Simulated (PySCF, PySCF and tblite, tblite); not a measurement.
# C₆H₆FNO₂: a path driven as rotation about a bond, and NMR exchange, part 2 of 2

PySCF and tblite. Atoms count from 0. Earlier steps stand in the parts before.

## Step 10: Shieldings, end: PBE0/pcSseg-1 in dimethylsulfoxide

What the job is given:

```
{"job": {"kind": "nmr", "xc": "PBE0", "basis": "pcSseg-1", "solvent": "dimethylsulfoxide", "pop": false}, "charge": 0, "multiplicity": 1}
O      0.943064    -1.449341     1.172133
C      1.917947    -0.826439     0.855352
C      1.987888     0.283554    -0.180493
O      3.016294     0.422222    -0.817566
N      0.924477     1.089991    -0.343712
C     -0.396727     0.988164     0.236789
C     -1.356839     0.251151    -0.688974
C     -1.445690    -1.272459    -0.649907
C     -2.429996    -0.610125    -0.133887
F     -3.597280    -0.574029     0.469492
H      2.923748    -1.064520     1.246766
H      1.036561     1.774843    -1.081835
H     -0.335122     0.460982     1.189112
H     -0.760969     2.004824     0.417109
H     -1.512607     0.760622    -1.637892
H     -0.954197    -2.181529    -0.885287
```

What it wrote:

```text
coarse grid: 14560 points
cycle   1  E = -536.2293929635  dE =  2.007e+00  |g| = 1.110e+00  |ddm| = 3.757e+00
cycle   2  E = -535.5345849752  dE =  6.948e-01  |g| = 2.208e+00  |ddm| = 2.377e+00
cycle   3  E = -536.4551725837  dE = -9.206e-01  |g| = 1.852e-01  |ddm| = 1.745e+00
cycle   4  E = -536.4594792473  dE = -4.307e-03  |g| = 1.194e-01  |ddm| = 2.041e-01
cycle   5  E = -536.4619842867  dE = -2.505e-03  |g| = 3.665e-02  |ddm| = 9.292e-02
cycle   6  E = -536.4622387461  dE = -2.545e-04  |g| = 1.072e-02  |ddm| = 3.147e-02
cycle   7  E = -536.4622567487  dE = -1.800e-05  |g| = 3.270e-03  |ddm| = 8.064e-03
cycle   8  E = -536.4622587028  dE = -1.954e-06  |g| = 8.286e-04  |ddm| = 2.740e-03
final grid: 144496 points
cycle   9  E = -536.5470240288  dE = -2.471e-05  |g| = 1.433e-02  |ddm| = 3.343e-02
cycle  10  E = -536.5469186316  dE =  1.054e-04  |g| = 2.787e-02  |ddm| = 2.764e-02
cycle  11  E = -536.5470632902  dE = -1.447e-04  |g| = 1.804e-03  |ddm| = 1.834e-02
cycle  12  E = -536.5470639910  dE = -7.007e-07  |g| = 4.404e-04  |ddm| = 1.675e-03
cycle  13  E = -536.5470640171  dE = -2.614e-08  |g| = 1.996e-04  |ddm| = 4.069e-04
cycle  14  E = -536.5470640235  dE = -6.424e-09  |g| = 7.055e-05  |ddm| = 1.817e-04
cycle  15  E = -536.5470640244  dE = -9.099e-10  |g| = 1.616e-05  |ddm| = 5.901e-05
converged SCF energy = -536.5470640244

GIAO shielding tensors (ppm)
atom      isotropic    diamagn.    paramagn.     s11        s22        s33       span
  0 O     -355.481     405.656    -761.137  -1005.374   -423.786    362.717   1368.091
  1 C      -15.023     246.153    -261.176    -99.766    -25.163     79.859    179.625
  2 C       19.562     248.820    -229.258    -68.346     32.612     94.420    162.765
  3 O      -42.773     398.945    -441.719   -265.286   -187.517    324.483    589.769
  4 N      125.264     329.624    -204.360     30.997    160.495    184.300    153.303
  5 C      135.385     246.619    -111.234    113.900    138.602    153.654     39.754
  6 C      149.342     244.849     -95.507    111.010    133.095    203.921     92.911
  7 C      101.714     253.790    -152.076     13.154    120.121    171.869    158.715
  8 C       29.256     261.046    -231.790    -97.795     63.400    122.162    219.957
  9 F      321.634     470.702    -149.068    181.225    283.367    500.310    319.085
 10 H       22.137      25.612      -3.475     20.487     22.322     23.603      3.116
 11 H       25.858      32.759      -6.902     20.267     25.989     31.317     11.050
 12 H       28.069      31.631      -3.561     25.320     28.802     30.087      4.767
 13 H       27.990      29.426      -1.436     22.612     28.439     32.919     10.307
 14 H       28.926      30.028      -1.102     23.020     27.949     35.810     12.790
 15 H       26.214      31.372      -5.158     23.460     25.916     29.264      5.804
```

It took 40 s on 1 thread of Arm Neoverse V1, shared host; peak memory 1.1 GiB.

In short: HOMO -6.98 eV, LUMO -2.03 eV; dipole 2.42 D.

## Step 11: Barriers, rates and exchange

What the job is given:

```
{"job": {"smiles": "O=CC(=O)NCC1C=C1F", "charge": 0, "mult": 1, "motion": "rotation", "what": "amide", "atoms": [2, 4], "drives": [{"terms": [["t", [1, 2, 4, 5], 0.25], ["t", [1, 2, 4, 11], 0.25], ["t", [3, 2, 4, 5], 0.25], ["t", [3, 2, 4, 11], 0.25]], "by": 180, "n": 12}], "flip": [2, 4], "study": "path", "level": {"kind": "nmr", "xc": "PBE0", "basis": "pcSseg-1", "solvent": "dimethylsulfoxide"}, "fields": [90, 360, 400], "first": 1, "seed": 650, "kind": "path"}, "charge": 0, "multiplicity": 1}
O      3.015584    -1.218160     0.845001
C      3.077780    -0.471962    -0.093796
C      1.904223     0.371988    -0.574423
O      1.985038     1.093714    -1.547145
N      0.821392     0.219992     0.205610
C     -0.454129     0.842952    -0.055017
C     -1.502155    -0.196494    -0.418368
C     -2.251763    -0.948360     0.681634
C     -2.910537    -0.047329     0.025843
F     -4.021463     0.618889    -0.188706
H      3.991098    -0.336693    -0.695703
H      0.888519    -0.448418     0.962207
H     -0.772971     1.402843     0.830508
H     -0.296997     1.536180    -0.886101
H     -1.285668    -0.709047    -1.352373
H     -2.195551    -1.701151     1.426886
```

What it wrote:

```text
stationary points (kcal/mol above the start)
  n  kind          group   xTB      DFT    lowest mode
  0  minimum      C1       0.00     0.00      32.3
  1  saddle       C1      24.09    28.94    -220.4
  2  minimum      C1       2.84     5.64      27.9

GFN2-xTB energies: T/K, barrier G, reaction G (kcal/mol), k forward, k back (1/s)
 150.00    23.26     2.96   3.99e-22   8.28e-18
 200.00    23.35     3.00   1.26e-13    2.4e-10
 250.00    23.45     3.05   1.64e-08   7.56e-06
 298.15    23.55     3.09    3.4e-05    0.00625
 350.00    23.66     3.14     0.0123       1.12
 400.00    23.77     3.18      0.857       47.1
 500.00    24.01     3.28        334    9.1e+03

PBE0/pcSseg-1 + D3(BJ), IEF-PCM dimethylsulfoxide energies: T/K, barrier G, reaction G (kcal/mol), k forward, k back (1/s)
 150.00    28.12     5.76   3.37e-29   8.39e-21
 200.00    28.21     5.80   6.22e-19   1.36e-12
 250.00    28.31     5.85   9.37e-13   1.21e-07
 298.15    28.40     5.89   9.39e-09   0.000195
 350.00    28.51     5.94   1.14e-05     0.0582
 400.00    28.63     5.98    0.00191       3.55
 500.00    28.86     6.08       2.52   1.15e+03
```

Barriers by level (kcal/mol; entropies in cal/(mol K)). Zero-point and thermal terms come from xTB in every row. ΔG‡ leaves symmetry out; the rate counts one path; effective ΔG‡, where given, is the barrier that would give that rate by Eyring's equation alone:

```tsv
level	ΔE‡	with zero-point	ΔH‡	ΔS‡	ΔG‡ (298 K)	ΔE of reaction	k at 298 K (1/s)	effective ΔG‡
GFN2-xTB	24.09	23.04	22.75	-2.7	23.55	2.84	3.4e-05	23.55
PBE0/pcSseg-1 + D3(BJ), IEF-PCM dimethylsulfoxide	28.94	27.90	27.60	-2.7	28.40	5.64	9.4e-09	28.40
```

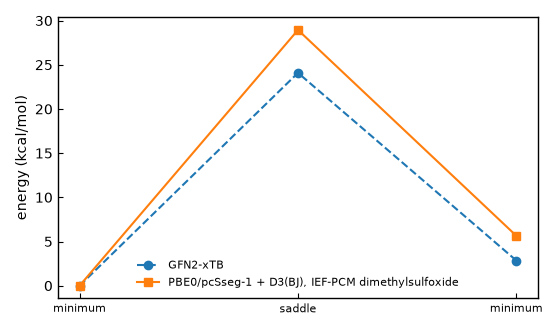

The xTB stationary points, at both levels.

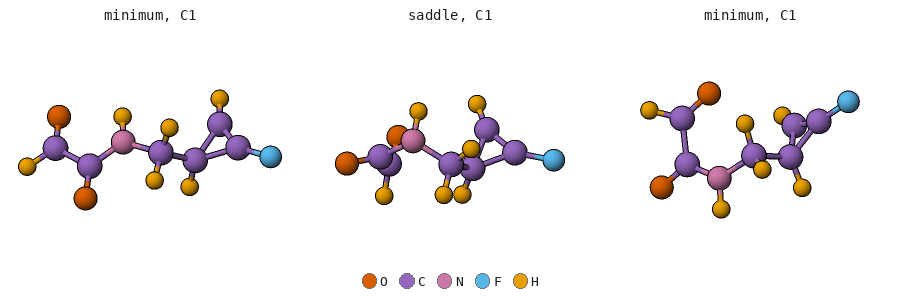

The stationary points in order.

Sites that the driver pairs across this motion, and where their lines would merge (no couplings; faster rotations or exchange between molecules can average them sooner):

```tsv
nucleus	sites: shielding (ppm)	proton frequency (MHz)	spread (Hz)	coalescence (K)	lines at 298 K
19F	F9: 314.9; F9 (end): 321.6	400	2528	not given	–
17O	O3: -9.8; O3 (end): -42.8	400	1790	not given	–
17O	O0: -325.8; O0 (end): -355.5	400	1608	not given	–
13C	C2: 25.4; C2 (end): 19.6	400	590	not given	–
1H	H11: 24.51; H11 (end): 25.86	400	538	not given	–
13C	C8: 24.0; C8 (end): 29.3	400	533	not given	–
1H	H12: 29.15; H12 (end): 28.07	400	432	not given	–
1H	H13: 27.04; H13 (end): 27.99	400	379	not given	–
```

A dash: the driver gave no coalescence for this row (it judged the minor form too scarce).

Rows that set an atom against itself at the end compare its shielding in the two forms.

Lines of quadrupolar nuclei are broad, so their coalescence could hardly be seen.

## Step 12: Results

What follows sums up all 2 parts.

| quantity | value |
| --- | --- |
| barrier (PBE0/pcSseg-1 + D3(BJ), IEF-PCM dimethylsulfoxide) | ΔE‡ 28.9, ΔG‡(298 K) 28.4 kcal/mol |
| barrier (GFN2-xTB) | ΔE‡ 24.1 kcal/mol |
| rate at 298 K | 9.4e-09 s⁻¹ |
| end of the path | 5.6 kcal/mol from the start |
| stages that failed or stayed incomplete | 1 |

The barrier is 28.9 kcal/mol at the DFT level (xTB: 24.1); with thermal terms and the count of paths the DFT value gives a rate of 9.4e-09 s⁻¹ at 298 K. An error of 1.4 kcal/mol changes that rate tenfold. It was not proven that each saddle links the two ends.
